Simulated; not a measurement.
## Run report: SrVSb₂, geometry relaxation (part 1 of 2)

System: SrVSb₂ (Pmmm, 4 atoms in the cell).
Method: DFT PBE, scalar-relativistic, plane waves, PAW, spin-polarised.

The structure was made by a generator, so it may or may not be a known phase. Figures and captions count atoms from 1; the log counts them from 0 in places.

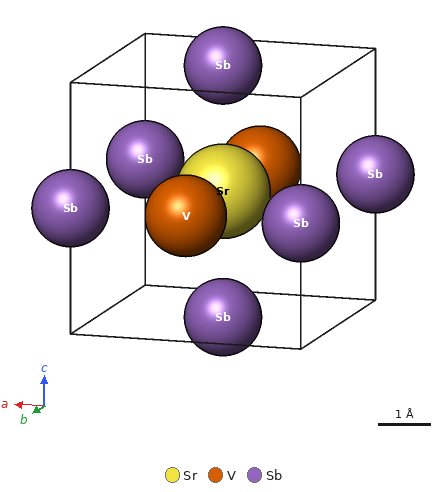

**Figure 1.** The structure as given in the input (spheres-only view of the cell of the calculation, seen at an oblique angle). An atom can appear more than once, as a periodic image.

Input file
```yaml
crystal:
  lattice:
    - [4.71229717, 0.0, 0.0]
    - [0.0, 4.83848305, 0.0]
    - [0.0, 0.0, 5.0176057]
  atoms:
    - { symbol: Sr, position: [0.5, 0.5, 0.5] }
    - { symbol: V, position: [0.5, 0.0, 0.5], spin: 2.0 }
    - { symbol: Sb, position: [0.5, 0.5, 0.0] }
    - { symbol: Sb, position: [0.0, 0.0, 0.5] }
basis:
  ecutwfc: 420
kpoints:
  mp_grid: { grid: [4, 4, 4] }
hamiltonian:
  xc: pbe
scf:
  occupations: { method: gaussian, width: 0.1 }
  lower_state_search: "off"
output:
  forces: true
  stress: true
  eigenvalues: true
  populations: true
magnetization:
  spin_polarized: true
relax:
  adjacent_minimum: "off"
  f_tol: 0.04
  max_steps: 70
  cell: { stress_tol: 0.4 }
```

Launched with:
```bash
dft run input.yaml --threads 1 --pin off --max-ram 2560MiB --backend cpu --events-out ev --progress --plain --runs-dir out
```

Output
```
Engine: dft, x86_64-unknown-linux-gnu
Pseudopotentials: kind: paw
Pseudopotential: Sr, paw, valence charge 10, recommended cutoff 420 eV (normal), Sr.paw
Pseudopotential: V, paw, valence charge 13, recommended cutoff 420 eV (normal), V.paw
Pseudopotential: Sb, paw, valence charge 15, recommended cutoff 420 eV (normal), Sb.paw
Functional definition: PBE
  parameter kappa = 0.804
  parameter beta = 0.06672455060314922
  exchange = pbe_x(kappa = kappa, mu = beta*pi^2/3)
  correlation = pbe_c(beta = beta)
Crystal: 4 atoms, lattice volume = 114.403 Å³
Basis set: ecut = 420 eV, 2239 PW (Γ), exchange–correlation on 64×72×72 points (8 copies of the dense FFT grid, shifted against one another)
Bands: 33, of which v1, the nominal top of the filled ones, is band 27 counted from 1 (26 counted from 0)
Symmetry: 8 space group operations
Space group: Pmmm (ITA 47), of the structure as read, at distance tolerance 4.9e-5 Å
Magnetic group: BNS 47.249 (UNI 347), of the structure as read, at distance tolerance 4.9e-5 Å
k-points: 27 of 64
Non-local potential: Sr, projectors of the file, l = 0: 3, l = 1: 2, l = 2: 2
Non-local potential: V, projectors of the file, l = 0: 3, l = 1: 2, l = 2: 3, l = 3: 1
Non-local potential: Sb, projectors of the file, l = 0: 2, l = 1: 2, l = 2: 2, l = 3: 2
PAW form: soft (Blöchl's): semilocal exchange-correlation on the pseudo side does not see the compensation charge
PAW one-centre angular grid: Sr, 110 points (default); XC on 64 Gauss nodes
PAW one-centre angular grid: V, 590 points (default); XC on 64 Gauss nodes
PAW one-centre angular grid: Sb, 590 points (default); XC on 64 Gauss nodes
Initial density: superposition of atomic densities (chi_scale 0.1, normalization cell, long waves kept (reshape's long-wave potential 0.00 eV rms))
Starting moments: Σ|m| = 2 μB on 1 of 4 sites
Initial wavefunctions: pseudopotential atomic-orbital guess
Functional: x = pbe(κ = 0.804, μ = 0.2195149727645171), c = pbe(β = 0.06672455060314922)
SCF iter   1: F=—  HF=-19427.399690 eV  |F-HF|=—  |Δ(HF+E_count)|=         —  Δρ=1.17e-1 (↑8.24e-2 ↓1.17e-1)  dr2=9.48e1  dr2_m=4.07e-1  M=1.219 μB ∫|m|=1.503 μB  β_m=0.30  ethr=3.10e-3  ⟨swp⟩=9.3  Hψ=9193  notcnv=0
preconditioner: auto → Kerker (q_TF=auto, 2.400 Å⁻¹)  [metal: Δε(μ)=0.063 eV  Ē_g=5.316 eV  σ=0.100 eV  W_gap=0.34  n_scr=26 (ndim 8)  ℏωp=14.3 eV  f_vac=0.009  D(μ)=4.43/eV (n_scr^D=30)]
spin=Collinear: Kerker preconditioning applied to the charge; magnetization (m = ρ↑ − ρ↓) channel mixes plain (no charge-response kernel on spin).
SCF iter   2: F=—  HF=-19422.733144 eV  |F-HF|=—  |Δ(HF+E_count)|=    4.67e0  Δρ=9.57e-2 (↑9.57e-2 ↓3.15e-2)  dr2=2.20e1  dr2_m=1.52e0  M=0.563 μB ∫|m|=0.675 μB  β_m=0.30  ethr=3.10e-3  ⟨swp⟩=4.3  Hψ=4615  notcnv=0  defer=62
SCF iter   3: F=—  HF=-19420.134153 eV  |F-HF|=—  |Δ(HF+E_count)|=    2.60e0  Δρ=3.47e-2 (↑3.47e-2 ↓2.24e-2)  dr2=6.09e0  dr2_m=2.92e-1  M=0.877 μB ∫|m|=1.075 μB  β_m=0.30  ethr=3.10e-3  ⟨swp⟩=3.4  Hψ=4162  notcnv=0  defer=65
SCF iter   4: F=—  HF=-19420.076999 eV  |F-HF|=—  |Δ(HF+E_count)|=   5.72e-2  Δρ=7.00e-2 (↑7.00e-2 ↓4.77e-2)  dr2=2.17e1  dr2_m=1.78e-1  M=1.658 μB ∫|m|=1.916 μB  β_m=1.00  ethr=3.10e-3  ⟨swp⟩=4.0  Hψ=4591  notcnv=0  defer=68
SCF iter   5: F=—  HF=-19418.696036 eV  |F-HF|=—  |Δ(HF+E_count)|=    1.38e0  Δρ=2.22e-2 (↑2.22e-2 ↓1.01e-2)  dr2=1.74e0  dr2_m=8.49e-2  M=1.240 μB ∫|m|=1.634 μB  β_m=0.30  ethr=3.10e-3  ⟨swp⟩=3.5  Hψ=4053  notcnv=0  defer=66
SCF iter   6: F=—  HF=-19418.664579 eV  |F-HF|=—  |Δ(HF+E_count)|=   3.15e-2  Δρ=6.42e-3 (↑6.42e-3 ↓4.85e-3)  dr2=4.42e-1  dr2_m=7.57e-3  M=1.503 μB ∫|m|=1.845 μB  β_m=1.00  ethr=3.10e-3  ⟨swp⟩=2.8  Hψ=2502  notcnv=0  defer=66
SCF iter   7: F=—  HF=-19418.587402 eV  |F-HF|=—  |Δ(HF+E_count)|=   7.72e-2  Δρ=4.18e-3 (↑4.18e-3 ↓3.13e-3)  dr2=4.87e-2  dr2_m=8.87e-4  M=1.493 μB ∫|m|=1.890 μB  β_m=1.00  ethr=8.34e-4  ⟨swp⟩=2.4  Hψ=2563  notcnv=0  defer=68
SCF iter   8: F=—  HF=-19418.577692 eV  |F-HF|=—  |Δ(HF+E_count)|=   9.71e-3  Δρ=4.52e-3 (↑4.52e-3 ↓3.56e-3)  dr2=1.03e-1  dr2_m=4.49e-4  M=1.465 μB ∫|m|=1.888 μB  β_m=0.30  ethr=9.20e-5  ⟨swp⟩=2.3  Hψ=2609  notcnv=0  defer=68
SCF iter   9: F=—  HF=-19418.577908 eV  |F-HF|=—  |Δ(HF+E_count)|=   2.16e-4  Δρ=4.77e-3 (↑4.77e-3 ↓8.45e-4)  dr2=5.30e-2  dr2_m=5.52e-3  M=1.542 μB ∫|m|=1.989 μB  β_m=1.00  ethr=9.20e-5  ⟨swp⟩=2.0  Hψ=3376  notcnv=0  defer=67
SCF iter  10: F=—  HF=-19418.577373 eV  |F-HF|=—  |Δ(HF+E_count)|=   5.36e-4  Δρ=3.66e-3 (↑3.66e-3 ↓1.40e-3)  dr2=5.00e-2  dr2_m=1.48e-3  M=1.568 μB ∫|m|=2.041 μB  β_m=1.00  ethr=9.20e-5  ⟨swp⟩=1.1  Hψ=1850  notcnv=0  defer=65
SCF iter  11: F=—  HF=-19418.576241 eV  |F-HF|=—  |Δ(HF+E_count)|=   1.13e-3  Δρ=2.25e-3 (↑2.25e-3 ↓7.01e-4)  dr2=1.40e-2  dr2_m=8.69e-4  M=1.538 μB ∫|m|=2.012 μB  β_m=0.30  ethr=9.20e-5  ⟨swp⟩=2.0  Hψ=2050  notcnv=0  defer=65
SCF iter  12: F=—  HF=-19418.575861 eV  |F-HF|=—  |Δ(HF+E_count)|=   3.81e-4  Δρ=3.16e-4 (↑2.21e-4 ↓3.16e-4)  dr2=1.82e-4  dr2_m=4.23e-5  M=1.556 μB ∫|m|=2.036 μB  β_m=1.00  ethr=2.64e-5  ⟨swp⟩=1.4  Hψ=1796  notcnv=0  defer=65
SCF iter  13: F=—  HF=-19418.576470 eV  |F-HF|=—  |Δ(HF+E_count)|=   6.09e-4  Δρ=2.97e-4 (↑2.24e-4 ↓2.97e-4)  dr2=2.95e-4  dr2_m=1.83e-5  M=1.558 μB ∫|m|=2.044 μB  β_m=1.00  ethr=3.43e-7  ⟨swp⟩=2.0  Hψ=3163  notcnv=0  defer=65
SCF iter  14: F=—  HF=-19418.576656 eV  |F-HF|=—  |Δ(HF+E_count)|=   1.86e-4  Δρ=2.46e-4 (↑2.45e-4 ↓2.46e-4)  dr2=1.37e-5  dr2_m=5.87e-5  M=1.565 μB ∫|m|=2.055 μB  β_m=1.00  ethr=3.43e-7  ⟨swp⟩=2.0  Hψ=1998  notcnv=0  defer=65
SCF iter  15: F=—  HF=-19418.576765 eV  |F-HF|=—  |Δ(HF+E_count)|=   1.09e-4  Δρ=3.23e-4 (↑3.23e-4 ↓1.46e-4)  dr2=6.25e-5  dr2_m=5.46e-5  M=1.572 μB ∫|m|=2.067 μB  β_m=1.00  ethr=2.59e-8  ⟨swp⟩=2.1  Hψ=3197  notcnv=0  defer=65
SCF iter  16: F=—  HF=-19418.576864 eV  |F-HF|=—  |Δ(HF+E_count)|=   9.91e-5  Δρ=1.66e-4 (↑8.50e-5 ↓1.66e-4)  dr2=2.69e-5  dr2_m=1.31e-5  M=1.575 μB ∫|m|=2.073 μB  β_m=0.30  ethr=2.59e-8  ⟨swp⟩=2.3  Hψ=3187  notcnv=0  defer=65
Mixer restart at iter 16: flushing history
spin-set hold released at iteration 16 (site moments' squared step at or under half its running peak, from the soft ceiling on): the magnetisation degrees of freedom join the quasi-Newton model from the next iteration; the mixer history was flushed
SCF iter  17: F=—  HF=-19418.576963 eV  |F-HF|=—  |Δ(HF+E_count)|=   9.94e-5  Δρ=2.73e-4 (↑2.73e-4 ↓1.46e-4)  dr2=3.58e-5  dr2_m=4.45e-5  M=1.579 μB ∫|m|=2.078 μB  β_m=0.65  ethr=2.59e-8  ⟨swp⟩=2.0  Hψ=2764  notcnv=0  defer=66
SCF iter  18: F=—  HF=-19418.577083 eV  |F-HF|=—  |Δ(HF+E_count)|=   1.20e-4  Δρ=2.84e-4 (↑1.10e-4 ↓2.84e-4)  dr2=6.58e-5  dr2_m=3.93e-5  M=1.583 μB ∫|m|=2.085 μB  β_m=0.52  ethr=2.59e-8  ⟨swp⟩=2.3  Hψ=3181  notcnv=0  defer=66
SCF iter  19: F=—  HF=-19418.577197 eV  |F-HF|=—  |Δ(HF+E_count)|=   1.14e-4  Δρ=2.85e-4 (↑2.85e-4 ↓1.78e-4)  dr2=2.86e-5  dr2_m=5.39e-5  M=1.593 μB ∫|m|=2.100 μB  β_m=0.40  ethr=2.59e-8  ⟨swp⟩=2.3  Hψ=3189  notcnv=0  defer=66
SCF iter  20: F=—  HF=-19418.577240 eV  |F-HF|=—  |Δ(HF+E_count)|=   4.34e-5  Δρ=1.44e-4 (↑1.44e-4 ↓1.37e-4)  dr2=4.78e-6  dr2_m=1.94e-5  M=1.600 μB ∫|m|=2.111 μB  β_m=0.79  ethr=2.59e-8  ⟨swp⟩=2.3  Hψ=3195  notcnv=0  defer=65
SCF iter  21: F=—  HF=-19418.577289 eV  |F-HF|=—  |Δ(HF+E_count)|=   4.92e-5  Δρ=5.02e-5 (↑5.02e-5 ↓2.30e-5)  dr2=4.18e-6  dr2_m=9.24e-7  M=1.617 μB ∫|m|=2.137 μB  β_m=0.92  ethr=9.01e-9  ⟨swp⟩=3.1  Hψ=3552  notcnv=0  defer=65
SCF iter  22: F=—  HF=-19418.577291 eV  |F-HF|=—  |Δ(HF+E_count)|=   1.96e-6  Δρ=8.70e-6 (↑8.70e-6 ↓6.90e-6)  dr2=4.42e-7  dr2_m=6.62e-9  M=1.621 μB ∫|m|=2.144 μB  β_m=0.90  ethr=7.89e-9  ⟨swp⟩=2.4  Hψ=3213  notcnv=0  defer=66
iter 23 did not close the SCF: its close was put off for a magnetic moment that had not settled (scf_convergence_deferred on its scf_iter line)
SCF iter  23: F=-19418.577291 eV  HF=-19418.577291 eV  |F-HF|=1.13e-8  |Δ(HF+E_count)|=   5.98e-8  Δρ=5.27e-6 (↑5.27e-6 ↓3.02e-6)  dr2=8.35e-8  dr2_m=8.80e-9  M=1.621 μB ∫|m|=2.144 μB  β_m=0.95  ethr=1.89e-10  ⟨swp⟩=10.5  Hψ=9325  notcnv=0
iter 24 did not close the SCF: its close was put off until two iterations running show no level that it waits for move by more than its bar (scf_convergence_deferred on its scf_iter line)
SCF iter  24: F=-19418.577291 eV  HF=-19418.577291 eV  |F-HF|=2.58e-9  |Δ(HF+E_count)|=   5.41e-8  Δρ=3.05e-6 (↑3.05e-6 ↓1.33e-6)  dr2=2.49e-8  dr2_m=2.63e-9  M=1.621 μB ∫|m|=2.143 μB  β_m=0.97  ethr=1.57e-10  ⟨swp⟩=2.3  Hψ=6475  notcnv=0
SCF iter  25: F=-19418.577291 eV  HF=-19418.577291 eV  |F-HF|=5.35e-10  |Δ(HF+E_count)|=   1.75e-8  Δρ=6.66e-7 (↑6.09e-7 ↓6.66e-7)  dr2=1.87e-9  dr2_m=1.99e-10  M=1.621 μB ∫|m|=2.143 μB  ethr=4.71e-11  ⟨swp⟩=2.2  Hψ=5658  notcnv=0
SCF 1 converged in 25 iterations: F = -19418.577291 eV  dr2 = 1.87e-9
  greatest PAW one-centre occupation: 1.000 electrons in one spin orbital (limit 2), on the V atom at site 1 (counted from 0), in its partial waves of l = 1
relax step   1: F+E_penalty+E_count = -19418.57729112 eV  Δ(F+E_penalty+E_count) = +0.000e0 eV  max|allowed force component| = 6.784e-29 eV/Å  Δτ_max = 0.0000 Å  P = +22.151 GPa  Ω = 114.403 Å³  (25 SCF iters, dr2 threshold 1.00e-7 eV, accepted)
Crystal: 4 atoms, lattice volume = 125.119 Å³
Basis set: ecut = 420 eV, 2437 PW (Γ), exchange–correlation on 64×72×72 points (8 copies of the dense FFT grid, shifted against one another)
Initial density: handed on by an earlier stage of this run
Starting moments: Σ|m| = 2 μB on 1 of 4 sites; this step starts from the density that it was given
Initial wavefunctions: those handed on with the density
SCF iter   1: F=—  HF=-19420.118261 eV  |F-HF|=—  |Δ(HF+E_count)|=         —  Δρ=1.45e-2 (↑1.45e-2 ↓1.43e-2)  dr2=2.38e0  dr2_m=9.26e-3  M=1.518 μB ∫|m|=2.224 μB  β_m=0.30  ethr=3.10e-3  ⟨swp⟩=8.4  Hψ=8215  notcnv=0
preconditioner: auto → Kerker (q_TF=auto, 2.364 Å⁻¹)  [metal: Δε(μ)=0.016 eV  Ē_g=5.299 eV  σ=0.100 eV  W_gap=0.09  n_scr=26 (ndim 8)  ℏωp=13.7 eV  f_vac=0.084  D(μ)=3.88/eV (n_scr^D=26)]
spin=Collinear: Kerker preconditioning applied to the charge; magnetization (m = ρ↑ − ρ↓) channel mixes plain (no charge-response kernel on spin).
SCF iter   2: F=—  HF=-19420.054692 eV  |F-HF|=—  |Δ(HF+E_count)|=   6.36e-2  Δρ=2.12e-2 (↑2.12e-2 ↓5.53e-3)  dr2=1.14e0  dr2_m=8.23e-2  M=1.828 μB ∫|m|=2.459 μB  β_m=0.23  ethr=3.10e-3  ⟨swp⟩=2.6  Hψ=2709  notcnv=0  defer=52
SCF iter   3: F=—  HF=-19419.982012 eV  |F-HF|=—  |Δ(HF+E_count)|=   7.27e-2  Δρ=4.32e-3 (↑4.32e-3 ↓4.07e-3)  dr2=1.04e-1  dr2_m=1.33e-2  M=1.696 μB ∫|m|=2.360 μB  β_m=0.44  ethr=2.15e-3  ⟨swp⟩=2.3  Hψ=2100  notcnv=0  defer=53
SCF iter   4: F=—  HF=-19419.966829 eV  |F-HF|=—  |Δ(HF+E_count)|=   1.52e-2  Δρ=4.51e-3 (↑4.51e-3 ↓1.13e-3)  dr2=4.59e-2  dr2_m=5.18e-3  M=1.776 μB ∫|m|=2.440 μB  β_m=0.53  ethr=1.96e-4  ⟨swp⟩=2.0  Hψ=2356  notcnv=0  defer=66
SCF iter   5: F=—  HF=-19419.962452 eV  |F-HF|=—  |Δ(HF+E_count)|=   4.38e-3  Δρ=8.69e-4 (↑8.69e-4 ↓5.75e-4)  dr2=4.12e-3  dr2_m=1.63e-4  M=1.783 μB ∫|m|=2.457 μB  β_m=0.76  ethr=8.65e-5  ⟨swp⟩=2.0  Hψ=2304  notcnv=0  defer=67
SCF iter   6: F=—  HF=-19419.963498 eV  |F-HF|=—  |Δ(HF+E_count)|=   1.05e-3  Δρ=5.81e-4 (↑5.81e-4 ↓3.04e-4)  dr2=1.98e-3  dr2_m=3.81e-5  M=1.792 μB ∫|m|=2.465 μB  β_m=0.81  ethr=7.77e-6  ⟨swp⟩=2.0  Hψ=2008  notcnv=0  defer=67
SCF iter   7: F=—  HF=-19419.963803 eV  |F-HF|=—  |Δ(HF+E_count)|=   3.05e-4  Δρ=1.10e-4 (↑1.10e-4 ↓1.04e-4)  dr2=7.69e-5  dr2_m=5.59e-6  M=1.803 μB ∫|m|=2.475 μB  β_m=0.87  ethr=3.74e-6  ⟨swp⟩=2.0  Hψ=1911  notcnv=0  defer=67
SCF iter   8: F=—  HF=-19419.963897 eV  |F-HF|=—  |Δ(HF+E_count)|=   9.39e-5  Δρ=1.50e-4 (↑1.50e-4 ↓5.77e-5)  dr2=8.12e-5  dr2_m=4.07e-6  M=1.807 μB ∫|m|=2.480 μB  β_m=0.87  ethr=1.45e-7  ⟨swp⟩=2.0  Hψ=2269  notcnv=0  defer=68
SCF iter   9: F=—  HF=-19419.963920 eV  |F-HF|=—  |Δ(HF+E_count)|=   2.24e-5  Δρ=3.86e-5 (↑3.86e-5 ↓2.11e-5)  dr2=6.40e-6  dr2_m=2.16e-7  M=1.806 μB ∫|m|=2.481 μB  β_m=0.93  ethr=1.45e-7  ⟨swp⟩=2.0  Hψ=2108  notcnv=0  defer=68
SCF iter  10: F=—  HF=-19419.963922 eV  |F-HF|=—  |Δ(HF+E_count)|=   2.56e-6  Δρ=2.00e-5 (↑2.00e-5 ↓1.36e-5)  dr2=2.09e-6  dr2_m=3.59e-8  M=1.806 μB ∫|m|=2.481 μB  β_m=0.97  ethr=1.21e-8  ⟨swp⟩=2.0  Hψ=2075  notcnv=0  defer=68
SCF iter  11: F=—  HF=-19419.963923 eV  |F-HF|=—  |Δ(HF+E_count)|=   4.53e-7  Δρ=1.37e-5 (↑1.37e-5 ↓3.91e-6)  dr2=6.63e-7  dr2_m=3.44e-8  M=1.806 μB ∫|m|=2.482 μB  β_m=0.98  ethr=3.94e-9  ⟨swp⟩=2.0  Hψ=2153  notcnv=0  defer=68
SCF iter  12: F=—  HF=-19419.963923 eV  |F-HF|=—  |Δ(HF+E_count)|=   3.42e-8  Δρ=1.08e-5 (↑1.08e-5 ↓3.54e-6)  dr2=4.33e-7  dr2_m=1.72e-8  M=1.806 μB ∫|m|=2.482 μB  β_m=0.94  ethr=7.55e-10  ⟨swp⟩=8.9  Hψ=5931  notcnv=0
SCF iter  13: F=-19419.963923 eV  HF=-19419.963923 eV  |F-HF|=3.19e-8  |Δ(HF+E_count)|=   1.71e-8  Δρ=3.42e-6 (↑3.42e-6 ↓1.14e-6)  dr2=3.61e-8  dr2_m=1.85e-9  M=1.806 μB ∫|m|=2.482 μB  ethr=7.55e-10  ⟨swp⟩=4.2  Hψ=5368  notcnv=0
SCF 2 converged in 13 iterations: F = -19419.963923 eV  dr2 = 3.61e-8
  greatest PAW one-centre occupation: 0.999 electrons in one spin orbital (limit 2), on the V atom at site 1 (counted from 0), in its partial waves of l = 0
relax step   2: F+E_penalty+E_count = -19419.96392273 eV  Δ(F+E_penalty+E_count) = -1.387e0 eV  max|allowed force component| = 1.735e-29 eV/Å  Δτ_max = 0.0000 Å  P = +14.085 GPa  Ω = 125.119 Å³  energy of the carried Pulay correction = -2.126e-3 eV  (13 SCF iters, dr2 threshold 4.00e-7 eV, accepted)
[... from here on the SCF iterations and repeated set-up lines of each step are left out, up to the last step ...]
SCF 3 converged in 13 iterations: F = -19420.948360 eV  dr2 = 7.53e-8
relax step   3: F+E_penalty+E_count = -19420.94835993 eV  Δ(F+E_penalty+E_count) = -9.844e-1 eV  max|allowed force component| = 0.000e0 eV/Å  Δτ_max = 0.0000 Å  P = +8.258 GPa  Ω = 138.411 Å³  energy of the carried Pulay correction = -4.507e-3 eV  (13 SCF iters, dr2 threshold 4.00e-7 eV, accepted)
SCF 4 converged in 14 iterations: F = -19421.575757 eV  dr2 = 1.18e-8
relax step   4: F+E_penalty+E_count = -19421.57575719 eV  Δ(F+E_penalty+E_count) = -6.274e-1 eV  max|allowed force component| = 4.134e-28 eV/Å  Δτ_max = 0.0000 Å  P = +4.437 GPa  Ω = 153.000 Å³  energy of the carried Pulay correction = -6.853e-3 eV  (14 SCF iters, dr2 threshold 4.00e-7 eV, accepted)
SCF 5 converged in 13 iterations: F = -19421.875920 eV  dr2 = 5.34e-8
relax step   5: F+E_penalty+E_count = -19421.87591966 eV  Δ(F+E_penalty+E_count) = -3.002e-1 eV  max|allowed force component| = 2.031e-29 eV/Å  Δτ_max = 0.0000 Å  P = +1.518 GPa  Ω = 166.015 Å³  energy of the carried Pulay correction = -8.740e-3 eV  (13 SCF iters, dr2 threshold 4.00e-7 eV, accepted)
SCF 6 converged in 12 iterations: F = -19421.924582 eV  dr2 = 3.76e-8
relax step   6: F+E_penalty+E_count = -19421.92458211 eV  Δ(F+E_penalty+E_count) = -4.866e-2 eV  max|allowed force component| = 2.761e-29 eV/Å  Δτ_max = 0.0000 Å  P = -0.355 GPa  Ω = 174.623 Å³  energy of the carried Pulay correction = -9.897e-3 eV  (12 SCF iters, dr2 threshold 4.00e-7 eV, accepted)
SCF 7 converged in 9 iterations: F = -19421.926643 eV  dr2 = 2.42e-7
relax step   7: F+E_penalty+E_count = -19421.92664255 eV  Δ(F+E_penalty+E_count) = -2.060e-3 eV  max|allowed force component| = 5.167e-29 eV/Å  Δτ_max = 0.0000 Å  P = -0.007 GPa  Ω = 173.088 Å³  energy of the carried Pulay correction = -9.697e-3 eV  (9 SCF iters, dr2 threshold 4.00e-7 eV, accepted)
SCF 8 converged in 11 iterations: F = -19422.121420 eV  dr2 = 3.39e-10
relax step   8: F+E_penalty+E_count = -19422.12142011 eV  Δ(F+E_penalty+E_count) = -1.948e-1 eV  max|allowed force component| = 4.497e-29 eV/Å  Δτ_max = 0.0000 Å  P = +1.883 GPa  Ω = 173.088 Å³  stress off target by 2.84e0 GPa  SCF on the basis re-selected at this cell (its energy is not comparable with the rows above)  (11 SCF iters)
SCF 9 converged in 10 iterations: F = -19422.214615 eV  dr2 = 6.81e-8
relax step   9: F+E_penalty+E_count = -19422.21461464 eV  Δ(F+E_penalty+E_count) = -9.319e-2 eV  max|allowed force component| = 1.896e-29 eV/Å  Δτ_max = 0.0000 Å  P = +0.777 GPa  Ω = 182.484 Å³  energy of the carried Pulay correction = -1.276e-3 eV  (10 SCF iters, dr2 threshold 4.00e-7 eV, accepted)
SCF 10 converged in 11 iterations: F = -19422.245292 eV  dr2 = 2.54e-9
relax step  10: F+E_penalty+E_count = -19422.24529245 eV  Δ(F+E_penalty+E_count) = -3.068e-2 eV  max|allowed force component| = 0.000e0 eV/Å  Δτ_max = 0.0000 Å  P = +0.172 GPa  Ω = 189.796 Å³  energy of the carried Pulay correction = -2.713e-3 eV  (11 SCF iters, dr2 threshold 4.00e-7 eV, accepted)
SCF 11 converged in 11 iterations: F = -19422.251203 eV  dr2 = 1.15e-8
relax step  11: F+E_penalty+E_count = -19422.25120269 eV  Δ(F+E_penalty+E_count) = -5.910e-3 eV  max|allowed force component| = 4.382e-28 eV/Å  Δτ_max = 0.0000 Å  P = +0.010 GPa  Ω = 193.658 Å³  energy of the carried Pulay correction = -3.657e-3 eV  (11 SCF iters, dr2 threshold 4.00e-7 eV, accepted)
Basis set: ecut = 420 eV, 3793 PW (Γ), exchange–correlation on 72×90×90 points (8 copies of the dense FFT grid, shifted against one another)
iter 1 solved again at ethr=4.91e-7 eV; its pass at ethr=3.10e-3 eV (dr2=2.60e-4 eV) is discarded
```

Time and hardware: the PBE cell relaxation behind this (4 atoms in its input) needed 57 s on one thread of AMD EPYC 9R05 (Zen 5), with a peak memory of 0.69 GiB. The host was shared, so the time is rough. The program was a development build.
